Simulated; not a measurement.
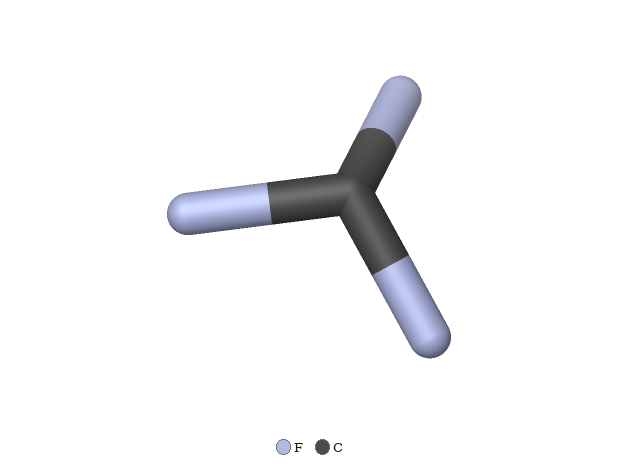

State: neutral, doublet. The geometry was computed by an optimisation with PBE0-D4/def2-TZVP. No frequency run is at hand to confirm it as a minimum. Level of theory: UHF-CCSD(T), frozen core/def2-TZVPP.

Predict the main results.

The species is CF3 (`F[C](F)F`).
- ⟨S²⟩ of the determinant: 0.754
- T1 diagnostic: 0.014

The CCSD(T)/def2-TZVPP run behind this (4 atoms in its input) needed 20 s (wall time) on 2 threads of Arm Neoverse V1. The host was shared, so the time is rough. The program was a development build.
